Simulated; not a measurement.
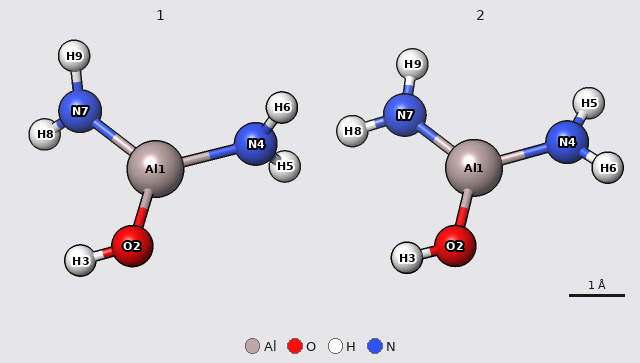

Two geometries of AlN$_{2}$H$_{5}$O, drawn at one scale. One is the start of a relaxation, the other its converged end. The picture is a ball-and-stick view, seen at a tilt.

Level of theory: RKS PBE/def2-SVP. Settings: no spin polarisation; force threshold 0.02 eV/Å; at most 40 steps.

Which geometry has the lower energy?

Structure 2 is the relaxed one. The run prepares the start of a later molecular dynamics calculation, from a guessed geometry. The energy falls by 26.1 kcal/mol in 10 geometry steps. Largest force component: 1.7 eV/Å at the start, 0.012 eV/Å at the end. The atom that moves furthest after the best rigid fit is H5 (1.24 Å). Largest moves by element: H 1.24 Å, O 0.20 Å, N 0.18 Å, Al 0.10 Å. Among the contacts that change: Al1–N4 1.920 → 1.781 Å, Al1–N7 1.920 → 1.786 Å, Al1–O2 1.780 → 1.725 Å, O2–H3 1.010 → 0.968 Å. Among the angles between lasting bonds that change: Al1–O2–H3 109.5° → 122.5°, H5–N4–H6 120.0° → 110.0°, Al1–N4–H5 120.0° → 126.4°. Among other motions, groups turn about Al1–N4 by about 80°, Al1–N7 by about 50°, Al1–O2 by about 35°.

Time and hardware: the PBE/def2-SVP relaxation behind this (9 atoms in its input) needed 16 s of wall time on 2 threads of Intel Xeon Platinum 8259CL (Skylake/Cascade Lake), with a peak memory of 0.14 GiB. The host was shared, and the program was a development build.
